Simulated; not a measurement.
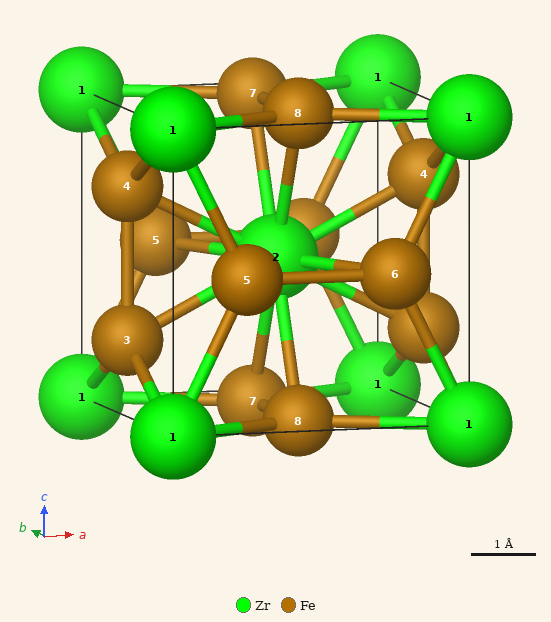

Figure 1. The input geometry (ball-and-stick view of the cell of the calculation, seen slightly off an axis; atoms are numbered from 1 in the order of the input).

ZrFe3: single-point calculation

System: ZrFe3 (Pm-3n, 8 atoms in the cell).
Method: DFT, PBE, plane waves, PAW, spin-polarised.

The structure was made by swapping elements on the sites of another compound; it need not be a known phase. Figures and captions count atoms from 1; the log counts them from 0 in places.

**Input**
```yaml
crystal:
  lattice:
    - [4.8632656264, 0.0, 0.0]
    - [0.0, 4.8632656264, 0.0]
    - [0.0, 0.0, 4.8632656264]
  atoms:
    - { symbol: Zr, position: [0.0, 0.0, 0.0], spin: -0.36 }
    - { symbol: Zr, position: [0.5, 0.5, 0.5], spin: -0.36 }
    - { symbol: Fe, position: [0.0, 0.5, 0.25], spin: 2.55 }
    - { symbol: Fe, position: [0.0, 0.5, 0.75], spin: 2.55 }
    - { symbol: Fe, position: [0.25, 0.0, 0.5], spin: 2.55 }
    - { symbol: Fe, position: [0.75, 0.0, 0.5], spin: 2.55 }
    - { symbol: Fe, position: [0.5, 0.75, 0.0], spin: 2.55 }
    - { symbol: Fe, position: [0.5, 0.25, 0.0], spin: 2.55 }
basis:
  ecutwfc: 420
kpoints:
  mp_grid: { grid: [8, 8, 8], shift: [0.5, 0.5, 0.5] }
hamiltonian:
  xc: pbe
scf:
  occupations: { method: gaussian, width: 0.1 }
output:
  forces: true
  eigenvalues: true
  stress: true
magnetization:
  spin_polarized: true
```

Machine: 1 thread of Intel Xeon (Sapphire Rapids), 192 GiB of memory available, shared host.

Run as:
```bash
dft run input.yaml --threads 1 --pin off --max-ram 2560MiB --backend cpu --events-out ev --progress --plain --runs-dir out
```

**Output**
```
Engine: dft, x86_64-unknown-linux-gnu
Pseudopotentials: kind: paw
Pseudopotential: Zr, paw, valence charge 12, recommended cutoff 420 eV (normal), Zr.paw
Pseudopotential: Fe, paw, valence charge 16, recommended cutoff 420 eV (normal), Fe.paw
Functional definition: PBE
  parameter kappa = 0.804
  parameter beta = 0.06672455060314922
  exchange = pbe_x(kappa = kappa, mu = beta*pi^2/3)
  correlation = pbe_c(beta = beta)
Crystal: 8 atoms, lattice volume = 115.023 Å³
Basis set: ecut = 420 eV, 2301 PW (Γ), exchange–correlation on 72×72×72 points (8 copies of the dense FFT grid, shifted against one another)
Bands: 82, of which v1, the nominal top of the filled ones, is band 60 counted from 1 (59 counted from 0)
Symmetry: 48 space group operations
Space group: Pm-3n (ITA 223), of the structure as read, at distance tolerance 4.9e-5 Å
Magnetic group: BNS 223.104 (UNI 1606), of the structure as read, at distance tolerance 4.9e-5 Å
k-points: 20 of 512
Non-local potential: Zr, projectors of the file, l = 0: 3, l = 1: 2, l = 2: 2, l = 3: 2
Non-local potential: Fe, projectors of the file, l = 0: 3, l = 1: 2, l = 2: 3, l = 3: 1
PAW form: soft (Blöchl's): semilocal exchange-correlation on the pseudo side does not see the compensation charge
PAW one-centre angular grid: Zr, 590 points (default); XC on 64 Gauss nodes
PAW one-centre angular grid: Fe, 590 points (default); XC on 64 Gauss nodes
Initial density: superposition of atomic densities (chi_scale 0.1, normalization cell, long waves kept (reshape's long-wave potential 0.00 eV rms))
Starting moments: Σ|m| = 16.02 μB on 8 of 8 sites
Initial wavefunctions: pseudopotential atomic-orbital guess
Functional: x = pbe(κ = 0.804, μ = 0.2195149727645171), c = pbe(β = 0.06672455060314922)
SCF iter   1: F=—  HF=-35251.617780 eV  |F-HF|=—  |Δ(HF+E_count)|=         —  Δρ=7.27e-2 (↑5.84e-2 ↓7.27e-2)  dr2=1.47e1  dr2_m=1.64e-1  M=13.590 μB ∫|m|=15.145 μB  β_m=0.30  ethr=3.10e-3  ⟨swp⟩=5.6  Hψ=9982  notcnv=0  defer=13
Mixer restart at iter 1: flushing history
preconditioner: auto → Kerker (q_TF=auto, 2.748 Å⁻¹)  [metal: Δε(μ)=0.003 eV  Ē_g=9.904 eV  σ=0.100 eV  W_gap=0.02  n_scr=32 (ndim 8)  ℏωp=28.6 eV  f_vac=0.000  D(μ)=11.48/eV (n_scr^D=146)]
spin=Collinear: Kerker preconditioning applied to the charge; magnetization (m = ρ↑ − ρ↓) channel mixes plain (no charge-response kernel on spin).
SCF iter   2: F=—  HF=-35247.350067 eV  |F-HF|=—  |Δ(HF+E_count)|=    4.27e0  Δρ=4.19e-2 (↑1.33e-2 ↓4.19e-2)  dr2=1.22e0  dr2_m=7.08e-1  M=14.539 μB ∫|m|=16.242 μB  β_m=0.35  ethr=3.10e-3  ⟨swp⟩=2.7  Hψ=5642  notcnv=0  defer=426
SCF iter   3: F=—  HF=-35248.027019 eV  |F-HF|=—  |Δ(HF+E_count)|=   6.77e-1  Δρ=1.58e-2 (↑1.58e-2 ↓1.53e-2)  dr2=9.33e-2  dr2_m=2.15e-1  M=14.206 μB ∫|m|=16.161 μB  β_m=0.52  ethr=1.02e-3  ⟨swp⟩=2.0  Hψ=3956  notcnv=0  defer=422
SCF iter   4: F=—  HF=-35249.392218 eV  |F-HF|=—  |Δ(HF+E_count)|=    1.37e0  Δρ=8.71e-3 (↑8.71e-3 ↓7.68e-3)  dr2=2.43e-1  dr2_m=1.38e-2  M=13.509 μB ∫|m|=15.817 μB  β_m=0.76  ethr=7.77e-5  ⟨swp⟩=2.2  Hψ=5925  notcnv=0  defer=422
SCF iter   5: F=—  HF=-35249.994234 eV  |F-HF|=—  |Δ(HF+E_count)|=   6.02e-1  Δρ=3.48e-3 (↑2.78e-3 ↓3.48e-3)  dr2=5.22e-2  dr2_m=1.62e-3  M=12.856 μB ∫|m|=15.519 μB  β_m=0.88  ethr=7.77e-5  ⟨swp⟩=2.1  Hψ=5807  notcnv=0  defer=422
SCF iter   6: F=—  HF=-35250.015182 eV  |F-HF|=—  |Δ(HF+E_count)|=   2.09e-2  Δρ=3.00e-3 (↑2.08e-3 ↓3.00e-3)  dr2=2.03e-2  dr2_m=3.19e-4  M=12.685 μB ∫|m|=15.476 μB  β_m=0.88  ethr=4.35e-5  ⟨swp⟩=2.0  Hψ=5360  notcnv=0  defer=418
SCF iter   7: F=—  HF=-35250.015199 eV  |F-HF|=—  |Δ(HF+E_count)|=   1.69e-5  Δρ=1.19e-3 (↑7.47e-4 ↓1.19e-3)  dr2=3.33e-3  dr2_m=6.95e-5  M=12.702 μB ∫|m|=15.509 μB  β_m=0.94  ethr=1.69e-5  ⟨swp⟩=2.0  Hψ=3991  notcnv=0  defer=418
SCF iter   8: F=—  HF=-35250.015076 eV  |F-HF|=—  |Δ(HF+E_count)|=   1.23e-4  Δρ=2.99e-4 (↑2.13e-4 ↓2.99e-4)  dr2=2.51e-4  dr2_m=2.92e-6  M=12.707 μB ∫|m|=15.523 μB  β_m=0.97  ethr=2.77e-6  ⟨swp⟩=2.0  Hψ=4084  notcnv=0  defer=415
SCF iter   9: F=—  HF=-35250.015044 eV  |F-HF|=—  |Δ(HF+E_count)|=   3.18e-5  Δρ=5.74e-5 (↑2.79e-5 ↓5.74e-5)  dr2=3.36e-6  dr2_m=1.60e-6  M=12.706 μB ∫|m|=15.526 μB  β_m=0.98  ethr=2.09e-7  ⟨swp⟩=2.0  Hψ=4313  notcnv=0  defer=415
SCF iter  10: F=—  HF=-35250.015044 eV  |F-HF|=—  |Δ(HF+E_count)|=   2.59e-7  Δρ=1.36e-5 (↑8.74e-6 ↓1.36e-5)  dr2=3.84e-8  dr2_m=1.21e-7  M=12.705 μB ∫|m|=15.525 μB  β_m=0.99  ethr=2.80e-9  ⟨swp⟩=2.0  Hψ=4756  notcnv=0  defer=415
SCF iter  11: F=—  HF=-35250.015044 eV  |F-HF|=—  |Δ(HF+E_count)|=   4.33e-9  Δρ=6.89e-6 (↑4.96e-6 ↓6.89e-6)  dr2=1.91e-7  dr2_m=1.39e-9  M=12.705 μB ∫|m|=15.525 μB  β_m=1.00  ethr=3.20e-11  ⟨swp⟩=2.1  Hψ=5707  notcnv=0  defer=415
SCF iter  12: F=—  HF=-35250.015044 eV  |F-HF|=—  |Δ(HF+E_count)|=   1.35e-9  Δρ=3.33e-6 (↑2.03e-6 ↓3.33e-6)  dr2=3.75e-8  dr2_m=5.51e-10  M=12.705 μB ∫|m|=15.525 μB  β_m=0.92  ethr=3.20e-11  ⟨swp⟩=2.0  Hψ=4415  notcnv=0  defer=415
SCF iter  13: F=-35250.015044 eV  HF=-35250.015044 eV  |F-HF|=4.07e-10  |Δ(HF+E_count)|=   2.90e-9  Δρ=4.49e-7 (↑1.94e-7 ↓4.49e-7)  dr2=4.89e-10  dr2_m=2.20e-11  M=12.705 μB ∫|m|=15.525 μB  ethr=3.12e-11  ⟨swp⟩=7.0  Hψ=11239  notcnv=0
SCF 1 converged in 13 iterations: F = -35250.015044 eV  dr2 = 4.89e-10
  greatest PAW one-centre occupation: 1.002 electrons in one spin orbital (limit 2), on the Fe atom at site 5 (counted from 0), in its partial waves of l = 1
```

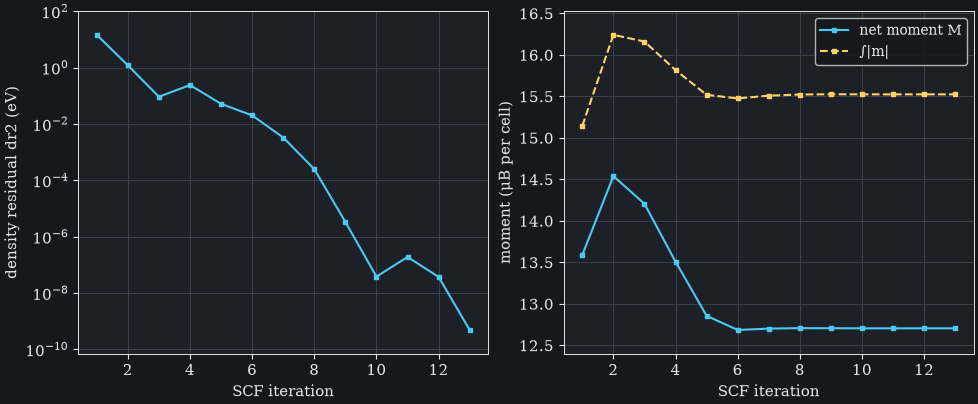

Figure 2. Convergence of the self-consistent field: density residual dr2 and magnetic moment against the SCF iteration. The residual falls unevenly and jumps up by a factor of two or more 2 times on the way down. The net moment goes from 13.6 to 12.7 μB per cell.

```
SCF converged after 13 iterations
Magnetization: 12.7047 μB (66.3523 up, 53.6477 down)
Absolute magnetization: 15.5249 μB (∫|ρ↑−ρ↓|, with the PAW one-centre terms)
Spin contamination: 0.7515 ħ² per cell (⟨S²⟩ above its minimum at these occupations)
Per-site moments (μB) at R_I (Å): [(-0.33020398277750473, 1.1214423549933135), (-0.3302039827775044, 1.1214423549933135), (2.3202222550085025, 1.0030485354449998), (2.3202222550085034, 1.0030485354449998), (2.3202222550085017, 1.0030485354449998), (2.320222255008502, 1.0030485354449998), (2.3202222550085043, 1.0030485354449998), (2.320222255008503, 1.0030485354449998)]
Free energy (F): -35250.015044 eV
Harris-Foulkes:  -35250.015044 eV  (|F-HF|=4.07e-10)
Internal energy: -35249.974953 eV  (E = F + TS)
E sigma→0 (E₀):  -35249.994998 eV
Entropy (-TS):   -0.040091 eV (-5.011 meV/atom)
Fermi energy:    16.415524 eV
--- Per-component energies (eV) ---
  E_band       = -1591.428091
  E_kinetic    = 2771.188545
  E_local      = -15207.315039  (includes V_loc(G=0)·N_el)
  E_nonlocal   = 1480.470027
  E_hartree    = 6311.636723
  E_xc         = -1029.006211
  E_vxc        = -1290.307697  (∫ρ·V_xc dr)
  E_paw        = -14113.992083  (= ΣΔE_a)
  E_vpaw       = -1968.740113  (= ΣTr[D̂ρ^β])
  E_aug_tail   = 0.005717  (compensation charges beyond the density's cutoff)
  E_ewald      = -15462.962632
  E_smearing   = -0.040091  (= −TS)
  E_closure    = -0.000000  (closes the sum)
  Σ components = -35250.015044   (vs F -35250.015044, Δ=0.00e0)
--- Forces (eV/Å), atoms counted from 1 ---
  atom   1  Zr     0.00000000    -0.00000000     0.00000000
  atom   2  Zr     0.00000000    -0.00000000     0.00000000
  atom   3  Fe    -0.00000000     0.00000000    -0.00000000
  atom   4  Fe     0.00000000    -0.00000000     0.00000000
  atom   5  Fe    -0.00000000     0.00000000    -0.00000000
  atom   6  Fe    -0.00000000    -0.00000000     0.00000000
  atom   7  Fe    -0.00000000     0.00000000     0.00000000
  atom   8  Fe     0.00000000    -0.00000000     0.00000000
  max |Σ_I F_I| component: 7.75e-17 eV/Å
--- Stress (GPa, compression-positive) ---
       -0.014734      -0.000000       0.000000
       -0.000000      -0.014734       0.000000
        0.000000       0.000000      -0.014734
  P = ⅓ Tr σ = -0.0147 GPa (-0.147 kbar)
--- Band table (eV; the first three rows and the last of 40) ---
  k-point 0 ↑: bands = ["-71.6066", "-71.5993", "-71.5993", "-71.5641", "-71.5641", "-71.5640", "-37.8011", "-37.8011", "-37.7850", "-37.6665", "-37.6662", "-37.6662", "-37.6259", "-37.6233", "-37.6233", "-37.6172", "-37.6172", "-37.6163", "-37.6068", "-37.6057", "-37.6057", "-37.4938", "-37.4936", "-37.4936", "-31.4681", "-31.4601", "-9.6148", "-9.6148", "-9.6116", "-9.5816", "-9.5782", "-9.5782", "9.3037", "12.0526", "12.0526", "12.8777", "12.9146", "12.9146", "13.2609", "13.3609", "13.3609", "13.4356", "13.4980", "13.5411", "13.7046", "13.7046", "13.7607", "14.0849", "14.0849", "14.6254", "14.6383", "14.6383", "14.9086", "14.9086", "14.9831", "14.9831", "15.0093", "15.1873", "15.1873", "15.2454", "15.2660", "15.2708", "15.2708", "15.3248", "15.3248", "17.5154", "17.5154", "17.5722", "18.1961", "18.3589", "18.3589", "18.4412", "18.4412", "19.0296", "19.0296", "19.0559", "20.7816", "23.9633", "23.9633", "24.2183", "24.3651", "24.3651"]
  k-point 1 ↑: bands = ["-71.6055", "-71.5997", "-71.5972", "-71.5669", "-71.5641", "-71.5640", "-37.8005", "-37.7941", "-37.7704", "-37.6656", "-37.6653", "-37.6628", "-37.6296", "-37.6261", "-37.6244", "-37.6167", "-37.6140", "-37.6140", "-37.6087", "-37.6069", "-37.6059", "-37.5169", "-37.4938", "-37.4936", "-31.4670", "-31.4602", "-9.6171", "-9.6114", "-9.6071", "-9.5887", "-9.5803", "-9.5791", "9.5465", "11.9385", "12.2155", "12.8275", "12.9079", "12.9122", "13.2451", "13.2800", "13.2848", "13.4658", "13.4697", "13.4909", "13.5551", "13.7822", "13.8021", "14.0515", "14.1919", "14.4400", "14.6602", "14.6754", "14.8263", "14.8838", "14.9584", "15.0230", "15.0809", "15.1356", "15.1563", "15.2449", "15.2488", "15.2999", "15.3171", "15.4002", "15.4157", "17.0225", "17.0901", "17.0935", "18.1945", "18.2805", "18.5674", "18.6304", "18.6709", "19.0159", "19.5004", "19.6015", "21.2844", "22.9628", "23.8099", "24.4694", "24.4800", "24.6828"]
  k-point 2 ↑: bands = ["-71.6040", "-71.6004", "-71.5927", "-71.5721", "-71.5641", "-71.5640", "-37.7993", "-37.7941", "-37.7302", "-37.6643", "-37.6641", "-37.6566", "-37.6341", "-37.6280", "-37.6276", "-37.6155", "-37.6132", "-37.6120", "-37.6095", "-37.6080", "-37.6070", "-37.5596", "-37.4938", "-37.4937", "-31.4651", "-31.4606", "-9.6179", "-9.6055", "-9.6012", "-9.5989", "-9.5844", "-9.5824", "10.0059", "11.7209", "12.4381", "12.6487", "12.8954", "12.9118", "13.1613", "13.1650", "13.1795", "13.3133", "13.4603", "13.5009", "13.5518", "13.8646", "13.8821", "14.1586", "14.3043", "14.3067", "14.6118", "14.6409", "14.7029", "14.8453", "14.9023", "14.9991", "15.0393", "15.1021", "15.2004", "15.2760", "15.3353", "15.3546", "15.3964", "15.4773", "15.5425", "16.4308", "16.6099", "16.6191", "18.2101", "18.4320", "18.7284", "18.7491", "18.9788", "19.0773", "20.2913", "20.4567", "21.4146", "21.5869", "23.4785", "23.7371", "24.5818", "24.6483"]
  k-point 19 ↓: bands = ["-68.8976", "-68.8967", "-68.8967", "-68.8891", "-68.8891", "-68.8884", "-35.0682", "-35.0682", "-35.0664", "-35.0323", "-35.0321", "-35.0110", "-35.0110", "-35.0075", "-34.9919", "-34.9890", "-34.9890", "-34.9831", "-34.9831", "-34.9797", "-34.9776", "-34.9776", "-34.9771", "-34.9771", "-31.6809", "-31.6808", "-9.8906", "-9.8853", "-9.8853", "-9.8740", "-9.8740", "-9.8688", "12.6319", "12.8856", "12.8856", "13.0483", "13.0865", "13.0865", "14.2628", "14.3040", "14.9572", "14.9572", "14.9713", "14.9713", "15.5167", "15.5389", "15.5389", "15.6760", "15.6760", "15.7548", "15.8532", "15.9729", "15.9729", "16.0920", "16.1453", "16.1453", "17.2017", "17.2017", "17.3035", "17.3634", "17.4641", "17.4641", "18.0325", "18.1302", "18.1935", "18.1935", "18.2737", "18.2737", "19.0509", "19.0922", "20.1051", "20.1051", "20.1277", "20.1277", "20.6655", "20.7337", "20.7337", "21.3704", "21.3704", "21.4419", "27.2736", "27.3080"]
```

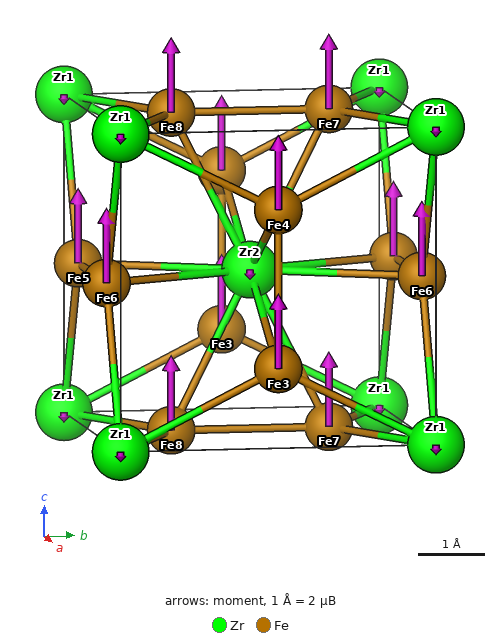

Figure 3. Magnetic moments of the sites as pink arrows (ball-and-stick view of the cell of the calculation, seen slightly off an axis; atoms are numbered from 1 in the order of the input); small moments hardly show. The run is collinear, so the axis drawn is arbitrary. Site moments: all 6 Fe atoms (2.32 μB); Zr1, Zr2 (−0.33 μB). They are counted near the atoms and needn't add up to the moment of the cell.

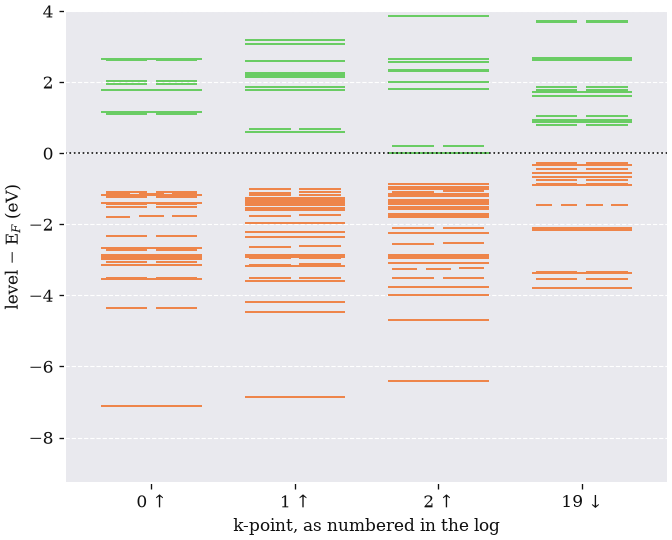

Figure 4. Kohn–Sham levels near the Fermi level (dotted) at the few k-points that the log prints; levels within 0.02 eV of each other stand side by side. The system is metallic on the full mesh.

**Results in brief**

```csv
quantity,value
outcome,converged
space group (tolerance 0.01 Å),Pm-3n (223)
electrons treated,120
free energy,−35250.0150 eV
Fermi energy,16.416 eV
gap on the k-point mesh,none (metallic)
net moment of the cell,12.70 μB
integrated absolute moment,15.52 μB
pressure,−0.01 GPa
largest force (length of the vector),under 0.001 eV/Å
wall time,32 s
peak memory,0.68 GiB
```

**Remarks**

Settings chosen away from the usual ones: kpoints.mp_grid.shift set to [0.5, 0.5, 0.5].
